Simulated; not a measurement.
## Run report: TaNH₃Cl₄F, geometry relaxation (part 1 of 2)

TaNH₃Cl₄F, computed with RHF/def2-SVP.

The input holds or restrains some coordinates. It belongs to a series of runs on one base structure; here: pulled along the bonds that form and break, towards end A. Figures and captions count atoms from 1; the log counts them from 0 in places.

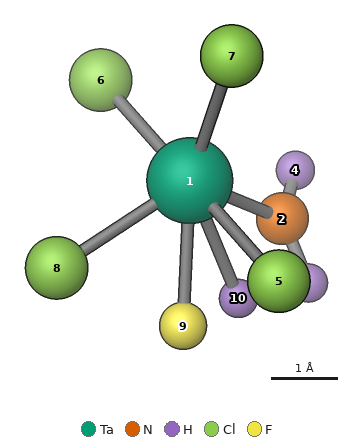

**Figure 1.** The input geometry (ball-and-stick view, seen at a tilt; atoms are numbered from 1 in the order of the input). Sticks mark near contacts. Bond lengths as drawn: Cl–Ta 2.47 Å, F–Ta 2.23 Å, H–N 1.06 Å, H–Ta 2.36 Å and N–Ta 2.51 Å.

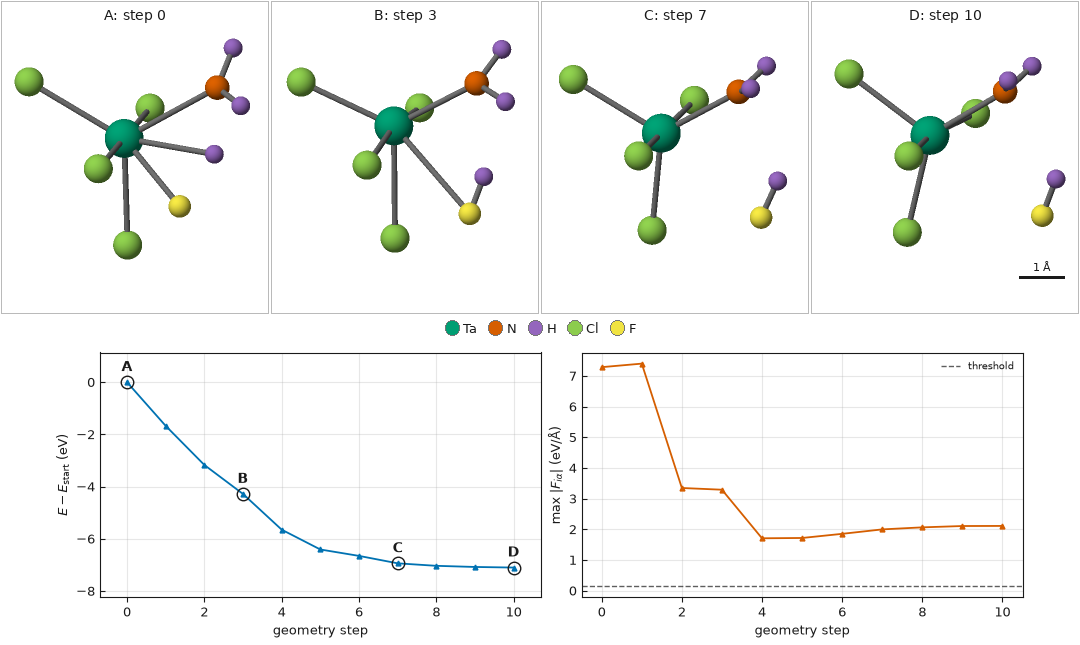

**Figure 2.** Frames of the restrained relaxation (ball-and-stick view, seen at a tilt) above the curves, on which the letters mark them (the first geometry is step 0 here and step 1 in the log).

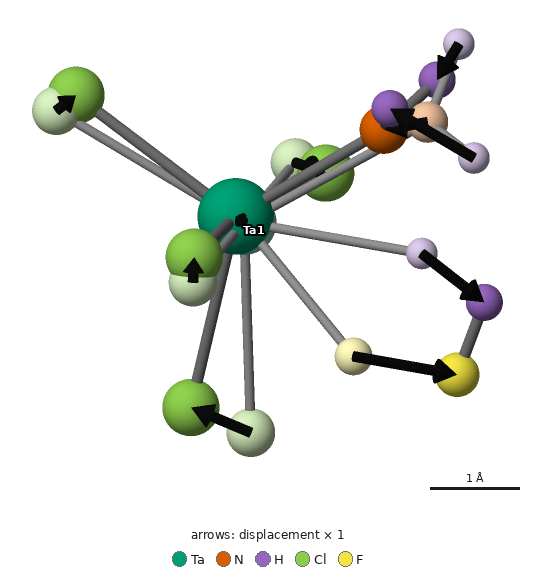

**Figure 3.** Start (faint) and end (solid) with the displacements as black arrows, at true length (ball-and-stick view, seen at a tilt). The two geometries are laid on each other by the best rigid fit. The energy falls by 7.102 eV in 10 geometry steps. The largest force component goes from 7.3 to 2.1 eV/Å. The atom that moves furthest after the best rigid fit is F9 (1.25 Å). Largest moves by element: F 1.25 Å, H 1.11 Å, Cl 0.74 Å, N 0.50 Å, Ta 0.15 Å. Among the contacts that change: Ta1–F9 2.230 → 3.131 Å, Ta1–H10 2.364 → 3.090 Å, F9–H10 1.400 → 0.911 Å, Ta1–N2 2.510 → 2.091 Å. New bonds form: F9–H10 (1.40 → 0.91 Å). Bonds break: Ta1–F9 (2.23 → 3.13 Å). Among the angles that change: N2–Ta1–Cl8 120.0° → 136.0°, Cl5–Ta1–Cl6 180.0° → 165.8°, Cl7–Ta1–Cl8 120.0° → 110.2°. (Atoms are counted from 1 in the order of the input.)

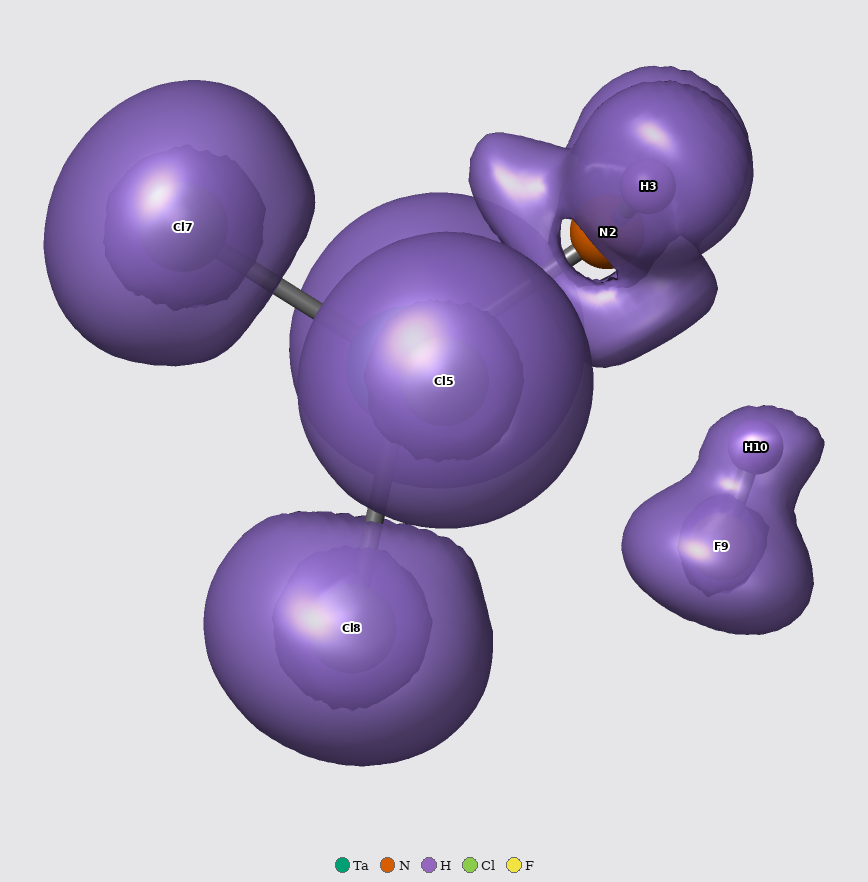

**Figure 4.** Isosurface of the ELF at 0.75 (purple), seen face on. Core shells and regions of very low density are left out. Profiles from the grid: Ta1···F9 (3.13 Å): the ELF is only about 0 between them. Ta–N (2.09 Å): the ELF peaks at about 0.95 in the valence shell of N, 0.7 Å from its nucleus, and is about 0.35 at the midpoint.

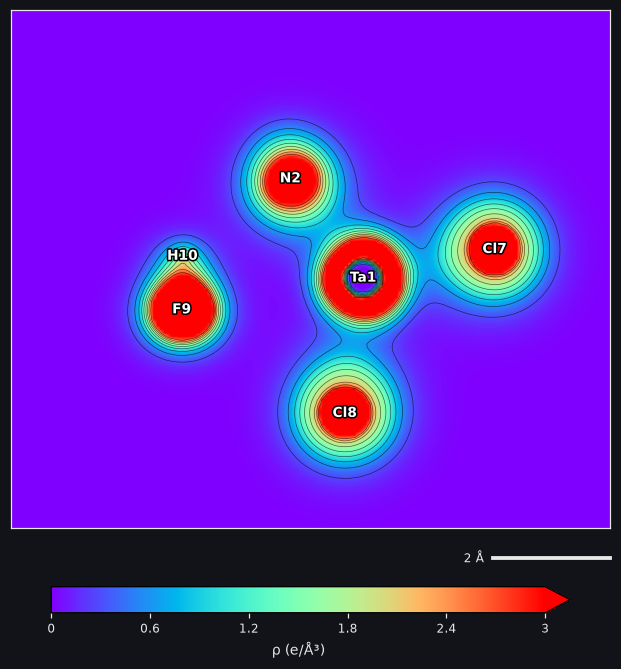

**Figure 5.** Total electron density on the plane of atoms N2, Ta1 and Cl8. The section cuts through Ta, N, Cl, F and H sites. Ta1···F9 (3.13 Å): ρ is about 0.05 e/Å³ halfway. Ta–N (2.09 Å): ρ is about 0.79 e/Å³ halfway. Ta–Cl (2.29 Å): ρ is about 0.71 e/Å³ halfway. F–H (0.91 Å): ρ is about 4.8 e/Å³ halfway.

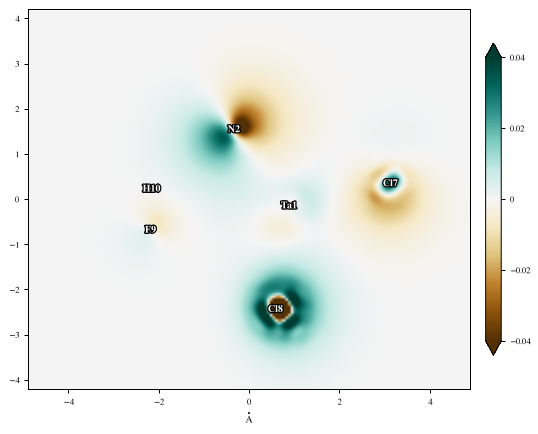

**Figure 6.** One frontier orbital on the plane of atoms N2, Ta1 and Cl8 (values in Å⁻³ᐟ²; the overall sign is arbitrary). The HOMO−1, at −12.34 eV.

The input that produced these results follows, with the program's output.

Input file:
```yaml
crystal:
  periodic: [false, false, false]
  atoms:
    - { symbol: Ta, position_ang: [0.0, 0.0, 0.0] }
    - { symbol: "N", position_ang: [2.51, 0.0, 0.0] }
    - { symbol: H, position_ang: [3.04, -0.5118, 0.762] }
    - { symbol: H, position_ang: [3.04, 0.5118, -0.762] }
    - { symbol: Cl, position_ang: [0.0, 0.0, 2.47] }
    - { symbol: Cl, position_ang: [0.0, 0.0, -2.47] }
    - { symbol: Cl, position_ang: [-1.235, 2.139, 0.0] }
    - { symbol: Cl, position_ang: [-1.235, -2.139, 0.0] }
    - { symbol: F, position_ang: [0.7032, -1.7912, 1.127] }
    - { symbol: H, position_ang: [1.9054, -1.1844, 0.7452] }
basis:
  gaussian: { orbitals: def2-SVP }
hamiltonian:
  xc: hf
relax:
  f_tol: 0.15
  max_steps: 25
  restrain:
    - { distance: [0, 8], at: 3.13, k: 30.0 }
    - { distance: [9, 1], at: 2.26, k: 30.0 }
    - { distance: [0, 1], at: 2.16, k: 30.0 }
    - { distance: [9, 8], at: 0.92, k: 30.0 }
output:
  orbitals: {}
```

Launch command:
```bash
dft run input.yaml --threads 4 --pin off --max-ram 5120MiB --backend cpu --events-out ev --progress --plain --runs-dir out
```

Log:
```
The last accepted step is kept in [file] (removed where the run ends without a failure and the disk answers)
Engine: dft, aarch64-unknown-linux-gnu
Functional definition: HF
  exchange = exact_x
  correlation = 0
1503 factors; integrals over basis functions are off by at most 3.0e-4 eV
mean field evaluation 1: about -55754.0130 eV, gradient 6.1e1 eV
mean field evaluation 2: about -55754.2581 eV, gradient 6.1e1 eV
mean field evaluation 4: about -55764.6723 eV, gradient 8.4e0 eV
mean field evaluation 8: about -55764.9004 eV, gradient 1.1e0 eV
mean field -55764.91061765 eV, -2049.3226663848 hartree, gradient 3.7e-5 eV, S^2 0.000000; 0 other end points of the search recorded, 0 dependent functions left out
the calculation of the forces begins
reference -55764.91061765 eV, -2049.3226663848 hartree; 50, 50 occupied and 97, 97 virtual orbitals, 1503 factors
relax step   1: F+E_penalty+E_count = -55764.91061765 eV  Δ(F+E_penalty+E_count) = +0.000e0 eV  max|allowed force component| = 7.286e0 eV/Å  E_restraint = 25.55653605 eV  max|allowed force component, restraints' pulls added| = 2.816e1 eV/Å  Δτ_max = 0.0000 Å  (44 SCF iters, accepted)
  distance Ta 0 - F 8 = 2.2300 Å
  distance H 9 - N 1 = 1.5244 Å
  distance Ta 0 - N 1 = 2.5100 Å
  distance H 9 - F 8 = 1.3997 Å
these checks for a lower state are left out or cut short: starts, cluster_reference, orbital_swaps, neighbouring_geometries, increment
1503 factors; integrals over basis functions are off by at most 4.5e-4 eV
mean field evaluation 16: about -55764.9784 eV, gradient 1.1e2 eV
mean field -55766.58334288 eV, -2049.3841379031 hartree, gradient 2.1e-5 eV, S^2 0.000000; 0 other end points of the search recorded, 0 dependent functions left out
[... from here on the field's lines of each further geometry are left out, up to the last ...]
relax step   2: F+E_penalty+E_count = -55766.58334288 eV  Δ(F+E_penalty+E_count) = -1.673e0 eV  max|allowed force component| = 7.401e0 eV/Å  E_restraint = 11.69438060 eV  max|allowed force component, restraints' pulls added| = 1.947e1 eV/Å  Δτ_max = 0.1948 Å  (47 SCF iters, accepted)
relax step   3: F+E_penalty+E_count = -55768.08158909 eV  Δ(F+E_penalty+E_count) = -1.498e0 eV  max|allowed force component| = 3.348e0 eV/Å  E_restraint = 4.20649831 eV  max|allowed force component, restraints' pulls added| = 9.577e0 eV/Å  Δτ_max = 0.1948 Å  (48 SCF iters, accepted)
relax step   4: F+E_penalty+E_count = -55769.19293662 eV  Δ(F+E_penalty+E_count) = -1.111e0 eV  max|allowed force component| = 3.291e0 eV/Å  E_restraint = 0.88533744 eV  max|allowed force component, restraints' pulls added| = 7.211e0 eV/Å  Δτ_max = 0.1947 Å  (42 SCF iters, accepted)
relax step   5: F+E_penalty+E_count = -55770.56022787 eV  Δ(F+E_penalty+E_count) = -1.367e0 eV  max|allowed force component| = 1.708e0 eV/Å  E_restraint = 0.06709641 eV  max|allowed force component, restraints' pulls added| = 1.778e0 eV/Å  Δτ_max = 0.1999 Å  (44 SCF iters, accepted)
relax step   6: F+E_penalty+E_count = -55771.32029440 eV  Δ(F+E_penalty+E_count) = -7.601e-1 eV  max|allowed force component| = 1.718e0 eV/Å  E_restraint = 0.08266981 eV  max|allowed force component, restraints' pulls added| = 1.939e0 eV/Å  Δτ_max = 0.1946 Å  (45 SCF iters, accepted)
relax step   7: F+E_penalty+E_count = -55771.56558361 eV  Δ(F+E_penalty+E_count) = -2.453e-1 eV  max|allowed force component| = 1.854e0 eV/Å  E_restraint = 0.09288652 eV  max|allowed force component, restraints' pulls added| = 2.394e0 eV/Å  Δτ_max = 0.1948 Å  (41 SCF iters, accepted)
relax step   8: F+E_penalty+E_count = -55771.85026295 eV  Δ(F+E_penalty+E_count) = -2.847e-1 eV  max|allowed force component| = 1.998e0 eV/Å  E_restraint = 0.09422409 eV  max|allowed force component, restraints' pulls added| = 1.307e0 eV/Å  Δτ_max = 0.2000 Å  (41 SCF iters, accepted)
relax step   9: F+E_penalty+E_count = -55771.94603147 eV  Δ(F+E_penalty+E_count) = -9.577e-2 eV  max|allowed force component| = 2.065e0 eV/Å  E_restraint = 0.07595072 eV  max|allowed force component, restraints' pulls added| = 3.858e-1 eV/Å  Δτ_max = 0.2000 Å  (40 SCF iters, accepted)
relax step  10: F+E_penalty+E_count = -55771.98957788 eV  Δ(F+E_penalty+E_count) = -4.355e-2 eV  max|allowed force component| = 2.108e0 eV/Å  E_restraint = 0.07065918 eV  max|allowed force component, restraints' pulls added| = 1.816e-1 eV/Å  Δτ_max = 0.1995 Å  (40 SCF iters, accepted)
the calculation of the forces begins
reference -55772.01240419 eV, -2049.5836522262 hartree; 50, 50 occupied and 97, 97 virtual orbitals, 1503 factors
```

Run time: the run behind this (10 atoms in its input) took 31 s (wall time) on 4 threads of Arm Neoverse V1, with a peak memory of 0.48 GiB. The host was shared with other jobs. The program was a development build.
